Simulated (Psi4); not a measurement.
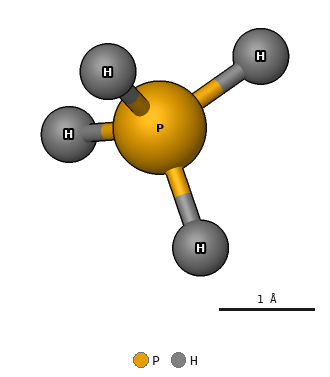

Figure 1. The structure (ball-and-stick view, seen at a tilt).

**Field calculation of PH₄ (charge +1)**

System: PH₄ (phosphonium), charge +1, SMILES [PH4+].
Method: DLPNO-CCSD/2ZaPa-NR, RHF, in an applied electric field (Psi4 1.11).

The geometry comes from this level: GFN2-xTB.

**The input (h4p.py)**
```python
import psi4

psi4.set_memory(1600000000)
psi4.set_num_threads(1)
psi4.core.set_output_file('run.log', False)

mol = psi4.geometry("""
1 1
P
H 1 1.375057
H 1 1.375079 2 109.47152
H 1 1.375189 2 109.45733 3 -120.00612
H 1 1.375039 2 109.4797 4 -119.99432
units angstrom
symmetry c1
no_reorient
no_com
""")

psi4.set_options({
    'reference': 'rhf',
    'scf_type': 'df',
    'freeze_core': True,
    'pno_convergence': 'tight',
    'perturb_h': True,
    'perturb_with': 'dipole',
    'perturb_dipole': [-0.0, -0.0, 0.005],
})

E, wfn = psi4.energy("dlpno-ccsd/2ZaPa-NR", molecule=mol, return_wfn=True)
print('E =', round(E, 9))
```

Command:
```bash
python h4p.py
```

**Log**
```
=> Loading Basis Set <=

    Name: 2ZAPA-NR
    Role: ORBITAL
    Keyword: BASIS

         ---------------------------------------------------------
                                   SCF
                              RHF Reference
                        1 Threads,   1525 MiB Core
         ---------------------------------------------------------

  ==> Geometry <==

    Molecular point group: c1
    Full point group: C1

    Geometry (in Angstrom), charge = 1, multiplicity = 1:

       Center              X                  Y                   Z               Mass
    ------------   -----------------  -----------------  -----------------  -----------------
         P            0.000005850504     0.000004846573    -0.000002026397    30.973761998420
         H            0.000005850504     0.000004846573     1.375054973603     1.007825032230
         H            0.000005850504     1.296439365755    -0.458368466828     1.007825032230
         H           -1.122858219803    -0.648440953574    -0.458084016445     1.007825032230
         H            1.122666713657    -0.648152209806    -0.458540212518     1.007825032230

  Running in c1 symmetry.

  Rotational constants: A =      3.31769  B =      3.31725  C =      3.31684 [cm^-1]
  Rotational constants: A =  99461.90421  B =  99448.62356  C =  99436.49306 [MHz]
  Nuclear repulsion =   24.503799636178943

  Charge       = 1
  Multiplicity = 1
  Electrons    = 18
  Nalpha       = 9
  Nbeta        = 9

  ==> Algorithm <==

  SCF Algorithm Type is DF.
  DIIS enabled.
  MOM disabled.
  Fractional occupation disabled.
  Guess Type is SAD.
  Energy threshold   = 1.00e-08
  Density threshold  = 1.00e-08
  Integral threshold = 1.00e-12

  ==> Primary Basis <==

  Basis Set: 2ZAPA-NR
    Blend: 2ZAPA-NR
    Number of shells: 27
    Number of basis functions: 51
    Number of Cartesian functions: 53
    Spherical Harmonics?: true
    Max angular momentum: 2

   => Loading Basis Set <=

    Name: (2ZAPA-NR AUX)
    Role: JKFIT
    Keyword: DF_BASIS_SCF

  ==> Integral Setup <==

  DFHelper Memory: AOs need 0.008 GiB; user supplied 1.118 GiB.
  SCF_SUBTYPE=INCORE selected. In-core MEM_DF algorithm will be used.
  Using in-core AOs.

  ==> MemDFJK: Density-Fitted J/K Matrices <==

    J tasked:                   Yes
    K tasked:                   Yes
    wK tasked:                   No
    Memory [MiB]:              1144
    Algorithm:                 Core
    Schwarz Cutoff:           1E-12
    Mask sparsity (%):       0.0000
    Fitting Condition:        1E-10

   => Auxiliary Basis Set <=

  Basis Set: (2ZAPA-NR AUX)
    Blend: AUG-CC-PVTZ-JKFIT
    Number of shells: 98
    Number of basis functions: 330
    Number of Cartesian functions: 400
    Spherical Harmonics?: true
    Max angular momentum: 4

  Perturbing V by 0.005000 mu(z).
  Minimum eigenvalue in the overlap matrix is 5.6755383314E-03.
  Reciprocal condition number of the overlap matrix is 6.9743564317E-04.
    Using symmetric orthogonalization.

  ==> Pre-Iterations <==

  SCF Guess: Superposition of Atomic Densities via on-the-fly atomic UHF (no occupation information).

   -------------------------
    Irrep   Nso     Nmo
   -------------------------
     A         51      51
   -------------------------
    Total      51      51
   -------------------------

  ==> Iterations <==

                           Total Energy        Delta E     RMS |[F,P]|

   @DF-RHF iter SAD:  -342.85665453300493   -3.42857e+02   0.00000e+00
   @DF-RHF iter   1:  -342.73957381265404    1.17081e-01   3.81797e-03 ADIIS/DIIS
   @DF-RHF iter   2:  -342.78639210362246   -4.68183e-02   1.09308e-03 ADIIS/DIIS
   @DF-RHF iter   3:  -342.79139678405068   -5.00468e-03   2.54634e-04 ADIIS/DIIS
   @DF-RHF iter   4:  -342.79160535844818   -2.08574e-04   4.99742e-05 DIIS
   @DF-RHF iter   5:  -342.79161580464876   -1.04462e-05   4.19666e-06 DIIS
   @DF-RHF iter   6:  -342.79161586898994   -6.43412e-08   3.29671e-07 DIIS
   @DF-RHF iter   7:  -342.79161586928348   -2.93539e-10   3.34595e-08 DIIS
   @DF-RHF iter   8:  -342.79161586928632   -2.84217e-12   4.82634e-09 DIIS
  Energy and wave function converged.

  ==> Post-Iterations <==

    Orbital Energies [Eh]
    ---------------------

    Doubly Occupied:

       1A    -80.257459     2A     -7.810424     3A     -5.704519
       4A     -5.704417     5A     -5.704416     6A     -1.184316
       7A     -0.846974     8A     -0.842916     9A     -0.842897

    Virtual:

      10A     -0.129160    11A     -0.099511    12A     -0.099491
      13A     -0.096558    14A     -0.075887    15A     -0.064286
      16A     -0.064279    17A      0.003270    18A      0.018540
      19A      0.022469    20A      0.022478    21A      0.110052
      22A      0.298434    23A      0.298450    24A      0.341966
      25A      0.345863    26A      0.345874    27A      0.539626
      28A      0.539639    29A      0.539834    30A      0.735613
      31A      0.779070    32A      1.006005    33A      1.011140
      34A      1.011242    35A      1.352967    36A      1.352989
      37A      1.356461    38A      1.696945    39A      1.696993
      40A      1.700406    41A      1.808834    42A      1.808950
      43A      2.109927    44A      2.311530    45A      2.316901
      46A      2.316942    47A      3.030650    48A      3.030739
      49A      3.088316    50A      3.088473    51A      3.088528

    Final Occupation by Irrep:
              A
    DOCC [     9 ]
    NA   [     9 ]
    NB   [     9 ]

  @DF-RHF Final Energy:  -342.79161586928632

   => Energetics <=

    Nuclear Repulsion Energy =             24.5037996361789432
    One-Electron Energy =                -516.7941549888462305
    Two-Electron Energy =                 149.4987394833809446
    Total Energy =                       -342.7916158692863746

Computation Completed

Properties will be evaluated at   0.000000,   0.000000,   0.000000 [a0]

Properties computed using the SCF density matrix

 Multipole Moments:

 ------------------------------------------------------------------------------------
     Multipole            Electronic (a.u.)      Nuclear  (a.u.)        Total (a.u.)
 ------------------------------------------------------------------------------------

 L = 1.  Multiply by 2.5417464519 to convert [e a0] to [Debye]
 Dipole X            :          0.0001619           -0.0001739           -0.0000120
 Dipole Y            :          0.0001588           -0.0001441            0.0000147
 Dipole Z            :         -0.0883978            0.0000602           -0.0883376
 Magnitude           :                                                    0.0883376

 ------------------------------------------------------------------------------------

	total time  =          1 seconds =       0.02 minutes

  //>>>>>>>>>>>>>>>>>>>>>>>>>>>>>>>>>>>//
  //             DLPNO-CCSD            //
  //<<<<<<<<<<<<<<<<<<<<<<<<<<<<<<<<<<<//

   => Loading Basis Set <=

    Name: (2ZAPA-NR AUX)
    Role: RIFIT
    Keyword: DF_BASIS_CC

   --------------------------------------------
                    DLPNO-CCSD
   --------------------------------------------

  DLPNO convergence set to TIGHT.

  Detailed DLPNO thresholds and cutoffs:
    T_CUT_PNO        = 1.0000e-07
    T_DIAG_SCALE     = 3.0000e-02
    T_CORE_SCALE     = 1.0000e-02
    T_CUT_TRACE      = 9.9900e-01
    T_CUT_ENERGY     = 9.9700e-01
    T_CUT_PAIRS      = 1.0000e-05
    T_CUT_PAIRS_MP2  = 1.0000e-06
    T_CUT_PRE        = 1.0000e-07
    T_CUT_DO_PRE     = 3.0000e-02
    T_CUT_MKN        = 1.0000e-03
    T_CUT_PNO_MP2    = 1.0000e-09
    T_CUT_TRACE_MP2  = 9.9990e-01
    T_CUT_ENERGY_MP2 = 9.9900e-01
    T_CUT_DO         = 5.0000e-03
    T_CUT_DO_IJ      = 1.0000e-05
    T_CUT_DO_UV      = 1.0000e-05
    T_CUT_CLMO       = 1.0000e-04
    T_CUT_CPAO       = 1.0000e-04
    S_CUT            = 1.0000e-08
    F_CUT            = 1.0000e-05
    INTS_TOL (AO)    = 1.0000e-10
    MIN_PNOS         =      5

  ==> Basis Set Information <==

   ----------------------------------------------
      NBF   NFRZC   NACT   NDOCC   NVIR   NAUX
   ----------------------------------------------
       51      5      4       9      42    331
   ----------------------------------------------

  ==> Boys Localizer <==

    Convergence =   1.000E-12
    Maxiter     =        1000

    Iteration                   Metric       Residual
    @Boys    0   2.6423844123850513E+00              -
    @Boys    1   1.1791076817158762E+01   3.462287E+00
    @Boys    2   1.3219708206840700E+01   1.211621E-01
    @Boys    3   1.3235232696375942E+01   1.174344E-03
    @Boys    4   1.3235302785448642E+01   5.295643E-06
    @Boys    5   1.3235302844028492E+01   4.426030E-09
    @Boys    6   1.3235302844143160E+01   8.663752E-12
    @Boys    7   1.3235302844143710E+01   4.160620E-14

    Boys Localizer converged.

  ==> Crude Prescreening (Determines Semicanonical-MP2 Pairs) <==

    T_CUT_MKN set to 1.000e-01
    T_CUT_DO  set to 1.000e-02

  ==> Forming Local MO Domains <==

    Auxiliary BFs per Local MO:
      Average =  193 AUX BFs (2 atoms)
      Min     =  193 AUX BFs (2 atoms)
      Max     =  193 AUX BFs (2 atoms)

    Projected AOs per Local MO:
      Average =   51 PAOs (5 atoms)
      Min     =   51 PAOs (5 atoms)
      Max     =   51 PAOs (5 atoms)

    Local MOs per Local MO:
      Average =    4 LMOs
      Min     =    4 LMOs
      Max     =    4 LMOs

    Screened 0 of 16 LMO pairs (0.00 %)
             0 pairs met overlap criteria
             4 pairs met energy criteria

    Screened LMO pair energy =  0.000000000000

  ==> Merging LMO Domains into LMO Pair Domains <==

    Auxiliary BFs per Local MO pair:
      Average =  227 AUX BFs (2 atoms)
      Min     =  193 AUX BFs (2 atoms)
      Max     =  239 AUX BFs (3 atoms)

    Local MOs per Local MO pair:
      Average =    4 LMOs
      Min     =    4 LMOs
      Max     =    4 LMOs

    Projected AOs per Local MO pair:
      Average =   51 PAOs (5 atoms)
      Min     =   51 PAOs (5 atoms)
      Max     =   51 PAOs (5 atoms)

  ==> Transforming 3-Index Integrals to LMO/PAO basis <==

  ==> Initial semi-canonical MP2 prescreening of pairs <==

  ==> Semi-Canonical MP2 Pair Prescreening <==

    Eliminated Pairs (SC-LMP2)         = 0
    Surviving Pairs                    = 16
    Surviving Pairs / Non-dipole Pairs = (100.00 %)
    Eliminated Pair dE                 = 0.000000000000

  ==> Refined Prescreening (Determines Strong and Weak Pairs) <==

    T_CUT_MKN reset to 1.000e-03
    T_CUT_DO  reset to 5.000e-03

  ==> Forming Local MO Domains <==

    Auxiliary BFs per Local MO:
      Average =  331 AUX BFs (5 atoms)
      Min     =  331 AUX BFs (5 atoms)
      Max     =  331 AUX BFs (5 atoms)

    Projected AOs per Local MO:
      Average =   51 PAOs (5 atoms)
      Min     =   51 PAOs (5 atoms)
      Max     =   51 PAOs (5 atoms)

    Local MOs per Local MO:
      Average =    4 LMOs
      Min     =    4 LMOs
      Max     =    4 LMOs

  ==> Merging LMO Domains into LMO Pair Domains <==

    Auxiliary BFs per Local MO pair:
      Average =  331 AUX BFs (5 atoms)
      Min     =  331 AUX BFs (5 atoms)
      Max     =  331 AUX BFs (5 atoms)

    Local MOs per Local MO pair:
      Average =    4 LMOs
      Min     =    4 LMOs
      Max     =    4 LMOs

    Projected AOs per Local MO pair:
      Average =   51 PAOs (5 atoms)
      Min     =   51 PAOs (5 atoms)
      Max     =   51 PAOs (5 atoms)

    Coefficient sparsity in AO -> LMO transform:   0.00 %
    Coefficient sparsity in AO -> PAO transform:   0.00 %
    Coefficient sparsity in combined transforms:   0.00 %

    Storing transformed LMO/LMO, LMO/PAO, and PAO/PAO integrals in sparse format.
    Required memory: 0.007 GiB (0.00 % reduction from dense format)

  ==> Transforming 3-Index Integrals to LMO/PAO basis <==

  ==> Determining Strong and Weak Pairs (Refined Prescreening Step) <==

  ==> Forming Pair Natural Orbitals (for LMP2) <==

    Natural Orbitals per Local MO pair:
      Avg:  39 NOs
      Min:  39 NOs
      Max:  41 NOs

      Avg Occ Number Tol: 1.211e-09
      Min Occ Number Tol: 4.412e-11
      Max Occ Number Tol: 1.642e-09

      Avg Trace Sum: 1.000000
      Min Trace Sum: 1.000000
      Max Trace Sum: 1.000000

      Avg Energy Ratio: 1.000000
      Min Energy Ratio: 0.999999
      Max Energy Ratio: 1.000000

    PNO truncation energy = -0.000000022580

  ==> PNO-LMP2 Memory Estimate <==

    (q | i a) [AUX, LMO, PAO]  :    0.001 [GB]
    X^{PNO}_{u_{ij} a_{ij}}    :    0.000 [GB]
    (i a_{ij} | j b_{ij})      :    0.000 [GB]
    T_{ij}^{a_{ij} b_{ij}}     :    0.000 [GB]
    U_{ij}^{a_{ij} b_{ij}}     :    0.000 [GB]
    PNO overlaps               :    0.001 [GB]
    Total Memory Required      :    0.002 [GB]
    Total Memory Given         :    1.600 [GB]

  ==> Iterative Local MP2 with Pair Natural Orbitals (PNOs) <==

    E_CONVERGENCE = 1.00e-08
    R_CONVERGENCE = 1.00e-08

                         Corr. Energy    Delta E     Max R     Time (s)
  @PNO-LMP2 iter   1:  -0.128603874363 -1.286e-01  3.255e-04        0
  @PNO-LMP2 iter   2:  -0.129474712434 -8.708e-04  6.151e-05        0
  @PNO-LMP2 iter   3:  -0.129505391526 -3.068e-05  7.269e-06        0
  @PNO-LMP2 iter   4:  -0.129507530427 -2.139e-06  7.191e-07        0
  @PNO-LMP2 iter   5:  -0.129507604579 -7.415e-08  5.441e-08        0
  @PNO-LMP2 iter   6:  -0.129507619220 -1.464e-08  4.598e-09        0
  @PNO-LMP2 iter   7:  -0.129507618539  6.817e-10  4.041e-10        0

  ==> Final Strong and Weak Pairs <==

    Weak Pairs                      = 0
    Strong Pairs                    = 16
    Strong Pairs / Total Pairs      = (100.00 %)

  Total DLPNO-MP2 Correlation Energy:  -0.129507641119
    MP2 Correlation Energy:            -0.129507618539
    Semicanonical MP2 Correction:       0.000000000000
    Dipole Correction:                  0.000000000000
    PNO Truncation Correction:         -0.000000022580

  @Total DLPNO-MP2 Energy: -342.921123510405

   * WARNING: This answer will likely vary from one obtained by a energy('dlpno-mp2') call
                due to lack of a semi-canonical MP2 prescreening step in DLPNO-MP2, as well
                as slightly tighter cutoffs utilized to increase accuracy in the context of CC!!!

    Auxiliary BFs per Local MO:
      Average =  331 AUX BFs (5 atoms)
      Min     =  331 AUX BFs (5 atoms)
      Max     =  331 AUX BFs (5 atoms)

    Projected AOs per Local MO:
      Average =   51 PAOs (5 atoms)
      Min     =   51 PAOs (5 atoms)
      Max     =   51 PAOs (5 atoms)

    Local MOs per Local MO:
      Average =    4 LMOs
      Min     =    4 LMOs
      Max     =    4 LMOs

  ==> Merging LMO Domains into LMO Pair Domains <==

    Auxiliary BFs per Local MO pair:
      Average =  331 AUX BFs (5 atoms)
      Min     =  331 AUX BFs (5 atoms)
      Max     =  331 AUX BFs (5 atoms)

    Local MOs per Local MO pair:
      Average =    4 LMOs
      Min     =    4 LMOs
      Max     =    4 LMOs

    Projected AOs per Local MO pair:
      Average =   51 PAOs (5 atoms)
      Min     =   51 PAOs (5 atoms)
      Max     =   51 PAOs (5 atoms)

  ==> Forming Pair Natural Orbitals (for LCCSD) <==

    Natural Orbitals per Local MO pair:
      Avg:  31 NOs
      Min:  29 NOs
      Max:  38 NOs

      Avg Occ Number Tol: 8.512e-08
      Min Occ Number Tol: 7.278e-09
      Max Occ Number Tol: 1.130e-07

      Avg Trace Sum: 0.999879
      Min Trace Sum: 0.999838
      Max Trace Sum: 1.000000

      Avg Energy Ratio: 0.999644
      Min Energy Ratio: 0.999523
      Max Energy Ratio: 1.000000

    LMP2 Weak Pair energy = 0.000000000000
    PNO truncation energy = -0.000018759846

  ==> Transforming 3-Index Integrals to LMO/LMO basis <==

  ==> Transforming 3-Index Integrals to PAO/PAO basis <==

    * PAO/PAO Integral Memory After Screening: 0.003 [GiB]

  ==> DLPNO-CCSD Memory Requirements <==

    *** Common Quantities ***
    (q | i j) [AUX, LMO]          :    0.000 [GB]
    (q | i a) [AUX, LMO, PAO]     :    0.001 [GB]
    (q | a b) [AUX, PAO]          :    0.004 [GB]
    (k_{ij}, l_{ij})-like         :    0.000 [GB]
    (k_{ij}, c_{ij})-like         :    0.000 [GB]
    (a_{ij}, b_{ij})-like         :    0.001 [GB]
    (a_{ij}, c_{kj})-like         :    0.001 [GB]
    (i a_{ij} | b_{ij}, c_{ij})   :    0.004 [GB]
    (Q_{ij} | k_{ij} i)           :    0.000 [GB]
    (Q_{ij} | a_{ij} i)           :    0.003 [GB]
    (Q_{ij} | m_{ij} a_{ij})      :    0.003 [GB]
    (Q_{ij} | a_{ij} b_{ij})      :    0.029 [GB]

    *** Maximum ERI buffer space of 0.010 [GB] per pair, over 1 threads...

    Buffer Space for ERIs         :    0.010 [GB]
    Total Memory Required (ERIs)  :    0.055 [GB]

    *** Quantities for LCCSD Iterations ***
    PNO overlaps                  :    0.001 [GB]

    *** Maximum CCSD buffer space of 0.008 [GB] per pair, over 1 threads...

    Buffer Space for Iterations   :    0.008 [GB]
    Total Memory Required (LCCSD) :    0.055 [GB]

    Total Memory Given            :    1.600 [GB]

    Using high memory PNO overlap algorithm...

    Storing (Q_{ij}|m_{ij} a_{ij}) integrals in RAM...

    Storing (Q_{ij}|a_{ij} b_{ij}) integrals in RAM...

    Computing integrals in the PNO basis from PAO integrals...

    Integral Computation Complete!!! Time Elapsed:    0 seconds

  ==> Local CCSD <==

    E_CONVERGENCE = 1.00e-06
    R_CONVERGENCE = 1.00e-06

                      Corr. Energy    Delta E     Max R1     Max R2     Time (s)
  @LCCSD iter   1:  -0.151276469324 -1.513e-01  1.708e-03  1.434e-03        1
  @LCCSD iter   2:  -0.158018860671 -6.742e-03  6.830e-04  4.005e-04        0
  @LCCSD iter   3:  -0.158877505570 -8.586e-04  2.178e-04  8.380e-05        0
  @LCCSD iter   4:  -0.159023698868 -1.462e-04  7.144e-05  2.286e-05        0
  @LCCSD iter   5:  -0.159051877051 -2.818e-05  2.353e-05  5.883e-06        0
  @LCCSD iter   6:  -0.159058409517 -6.532e-06  6.201e-06  1.532e-06        0
  @LCCSD iter   7:  -0.159059294401 -8.849e-07  1.319e-06  3.894e-07        0
  @LCCSD iter   8:  -0.159059016470  2.779e-07  1.738e-07  7.605e-08        0

  T1 Diagnostic: 0.01030225

  Total DLPNO-CCSD Correlation Energy:  -0.159077776316
    CCSD Correlation Energy:            -0.159059016470
    Weak Pair Contribution:              0.000000000000
    Semicanonical MP2 Correction:        0.000000000000
    Dipole Pair Correction:              0.000000000000
    PNO Truncation Correction:          -0.000018759846

  @Total DLPNO-CCSD Energy: -342.950693645602
    *** Wow, that was fast! A thousand hallelujahs!!!

	total time  =          1 seconds =       0.02 minutes
```

**Standard output**
```
E = -342.950693646
```

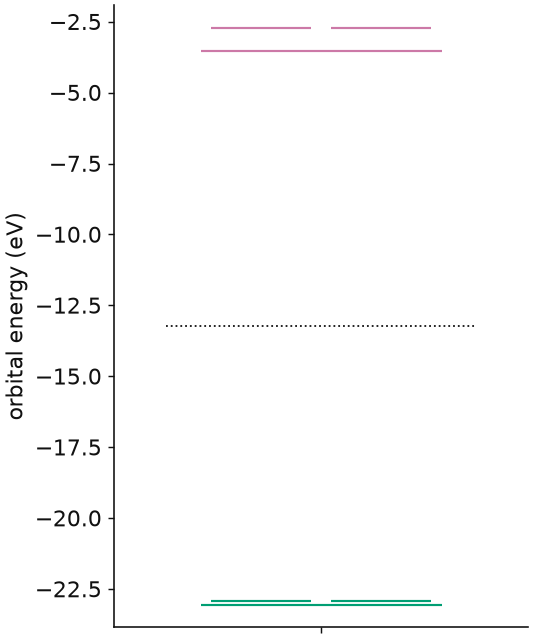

Figure 2. Orbital energies near the frontier (SCF reference); the dotted line parts filled from empty levels, and levels within 0.02 eV of each other stand side by side. Highest filled −22.94 eV, lowest empty −3.51 eV, 19.43 eV apart.

**Results in brief**

| quantity | value |
| --- | --- |
| outcome | converged |
| total energy | −342.950694 hartree |
| SCF energy | −342.791616 hartree |
| MP2 energy | −342.921124 hartree |
| CCSD energy | −342.950694 hartree |
| correlation energy | −0.159078 hartree |
| basis functions | 51 |
| T1 diagnostic | 0.010 |
| HOMO of the SCF reference | −22.94 eV |
| LUMO of the SCF reference | −3.51 eV |
| hardware | 1 thread of Intel Xeon (Sapphire Rapids), 64 GiB of memory available, shared host |
| wall time | 3.3 s |
| peak memory | 0.24 GiB |
